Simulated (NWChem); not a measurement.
**Run report: GePH4Cl, energy and gradient calculation**

System: GePH4Cl, SMILES [PH2][GeH2][Cl].
Method: HF/3-21G, RHF (NWChem 7.3.0).

The geometry comes from this level: GFN2-xTB.

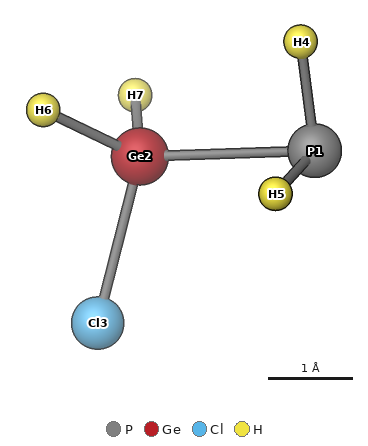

**Figure 1.** The structure (ball-and-stick view, seen at a tilt; atoms are numbered from 1 in the order of the input). Sticks mark near contacts.

## Summary

```json
{"quantity": "outcome", "value": "converged"}
{"quantity": "total energy", "value": "−2863.970009 hartree"}
{"quantity": "basis functions", "value": "56"}
{"quantity": "largest force", "value": "2.697 eV/Å"}
{"quantity": "HOMO", "value": "−10.59 eV"}
{"quantity": "LUMO", "value": "2.89 eV"}
{"quantity": "dipole moment", "value": "3.45 D"}
{"quantity": "hardware", "value": "1 thread of AMD EPYC (Zen 5), 16 GiB of memory available, shared host"}
{"quantity": "wall time", "value": "5.1 s"}
{"quantity": "peak memory", "value": "0.099 GiB"}
```

## Input file
```python
from ase import Atoms
from ase.calculators.nwchem import NWChem

atoms = Atoms('PGeClHHHH', positions=[
    [-0.848280, 0.159240, -1.350800],
    [0.627510, -0.161770, 0.396700],
    [1.884440, 1.522000, 0.563350],
    [-1.663390, -0.887510, -0.937300],
    [-1.581720, 1.096660, -0.630550],
    [0.036210, -0.374130, 1.787390],
    [1.545220, -1.354480, 0.171220],
])

calc = NWChem(
    label='work',
    theory='scf',
    memory='2200 mb',
    basis='3-21G',
    basispar='spherical bse',
    scf={'nopen': '0', 'rhf': None, 'thresh': '1e-08', 'maxiter': '80'},
)
atoms.calc = calc

forces = atoms.get_forces()
print("Total energy (eV):", round(atoms.get_potential_energy(), 6))
print("forces (eV/A):")
for s, f in zip(atoms.symbols, forces):
    print(f"{s:2s} {f[0]:10.5f} {f[1]:10.5f} {f[2]:10.5f}")
print("dipole (e A):", atoms.get_dipole_moment().round(4))
```

## File work.nwi
```
title "work"

permanent_dir work

scratch_dir work

start work

geometry units angstrom nocenter noautosym noautoz
  P  -8.4828000000000003e-01 1.5923999999999999e-01 -1.3508000000000000e+00
  Ge 6.2751000000000001e-01 -1.6177000000000000e-01 3.9670000000000000e-01
  Cl 1.8844399999999999e+00 1.5220000000000000e+00 5.6335000000000002e-01
  H  -1.6633899999999999e+00 -8.8751000000000002e-01 -9.3730000000000002e-01
  H  -1.5817200000000000e+00 1.0966600000000000e+00 -6.3055000000000005e-01
  H  3.6209999999999999e-02 -3.7413000000000002e-01 1.7873900000000000e+00
  H  1.5452200000000000e+00 -1.3544799999999999e+00 1.7122000000000001e-01
end

memory 2200 mb

basis spherical bse noprint
   * library 3-21G
end

scf
  nopen 0
  rhf
  thresh 1e-08
  maxiter 80
end

task scf gradient
```

Launch command:
```bash
export ASE_NWCHEM_COMMAND="nwchem PREFIX.nwi > PREFIX.nwo"
python run.py
```

## Output
```
Total energy (eV): -77932.593474
forces (eV/A):
P     0.05970    0.17807   -0.56179
Ge   -0.32632   -2.39647    0.72891
Cl    1.54287    2.20734    0.15123
H    -0.51268   -0.67116   -0.06860
H    -0.47020    0.65270    0.04042
H    -0.35420    0.15535    0.00483
H     0.06083   -0.12583   -0.29506
dipole (e A): [-0.5006 -0.4957  0.1397]
```

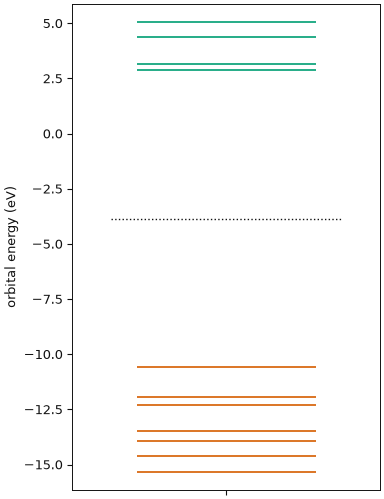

**Figure 2.** Orbital energies near the frontier; the dotted line parts filled from empty levels, and levels within 0.02 eV of each other stand side by side. Highest filled −10.59 eV, lowest empty 2.89 eV, 13.48 eV apart.

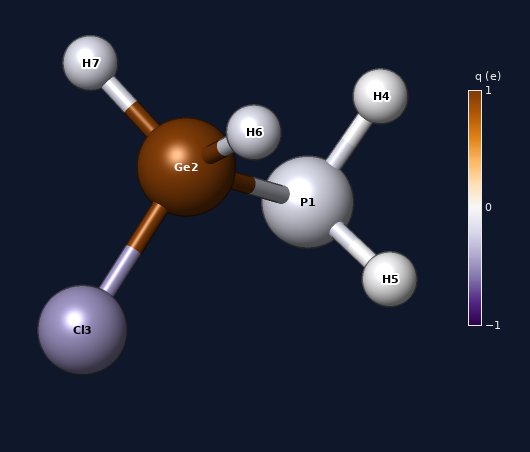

**Figure 3.** Mulliken charges, as the colour of each atom (ball-and-stick view, seen at a tilt; atoms are numbered from 1 in the order of the input). By element: P −0.16, Ge +0.99, Cl −0.48 and H −0.15 to −0.02 e.
